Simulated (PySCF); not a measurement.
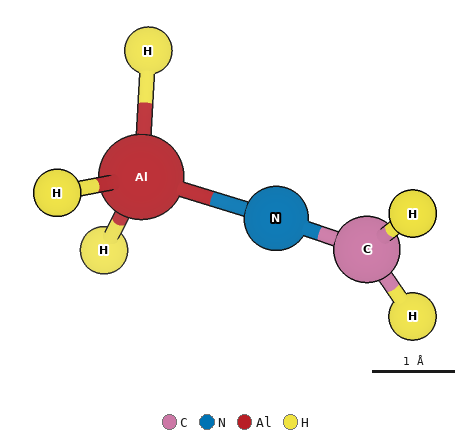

*The structure (ball-and-stick view, seen at a tilt). Sticks mark near contacts.*

NMR shielding calculation, with input and output: CH₅AlN (charge −1)

The run: NMR shielding calculation of CH₅AlN, charge −1. Method and program: GIAO HSE06/ANO-RCC-VDZP NMR shielding, non-relativistic, gas phase (PySCF 2.14.0).

Some settings of this run were made unusual or wrong on purpose. The geometry comes from this level: GFN2-xTB.

## The input
```
{"job": {"kind": "nmr", "xc": "HSE06", "basis": "ANO-RCC-VDZP", "pop": true, "scf": {"conv": 0.001, "max_cycle": 74}}, "charge": -1, "multiplicity": 1}
C      1.695387    -0.233789     0.254594
N      0.492257    -0.053764     0.055595
Al    -1.316510     0.182088    -0.166226
H      2.114913    -0.699206     1.174861
H      2.492669     0.050434    -0.468233
H     -1.585661     1.766211    -0.351882
H     -1.760188    -0.633027    -1.491924
H     -2.123809    -0.369536     1.124130
```

The first line tells a small driver script what to run in PySCF; the rest is the geometry in Å.

Machine: 1 CPU thread, shared host.

Launched with:
```bash
OMP_NUM_THREADS=1 python <driver script> task.json out
```

## Output
```
final grid: 60952 points
cycle   1  E = -337.9565767466  dE = -1.121e-02  |g| = 5.254e-01  |ddm| = 3.581e+00
cycle   2  E = -337.7317465740  dE =  2.248e-01  |g| = 1.090e+00  |ddm| = 3.851e+00
cycle   3  E = -338.0362197243  dE = -3.045e-01  |g| = 9.409e-02  |ddm| = 2.836e+00
cycle   4  E = -338.0381769388  dE = -1.957e-03  |g| = 4.488e-02  |ddm| = 1.685e-01
cycle   5  E = -338.0386913090  dE = -5.144e-04  |g| = 7.513e-03  |ddm| = 5.766e-02
converged SCF energy = -338.0386913090

GIAO shielding tensors (ppm)
atom      isotropic    diamagn.    paramagn.     s11        s22        s33       span
  0 C       57.386     253.291    -195.904    -33.620     80.643    125.136    158.756
  1 N     -286.956     313.979    -600.935   -927.976   -236.453    303.561   1231.537
  2 Al     403.410     803.304    -399.893    398.012    399.804    412.415     14.403
  3 H       21.323      31.562     -10.240     18.599     19.867     25.501      6.902
  4 H       21.314      31.584     -10.270     18.945     19.628     25.369      6.423
  5 H       27.338      29.924      -2.587     25.379     26.422     30.212      4.833
  6 H       27.331      29.918      -2.587     25.373     26.419     30.201      4.828
  7 H       27.149      29.924      -2.775     24.839     26.101     30.507      5.669
```

## What the run reported

| quantity | value |
| --- | --- |
| outcome | converged |
| total energy | −338.038691 hartree |
| HOMO | −0.40 eV |
| LUMO | 3.86 eV |
| isotropic shielding, C | 57.4 ppm |
| isotropic shielding, N | −287.0 ppm |
| isotropic shielding, Al | 403.4 ppm |
| isotropic shielding, H | 21.3 to 27.3 ppm |
| wall time | 11 s |
| peak memory | 0.44 GiB |

## What went wrong

Some settings of this run were drawn to be unusual or wrong. It converged; results that depend on the unusual settings are not reference values.

Hardware: one thread of Arm Neoverse V1. The machine was shared with other jobs.
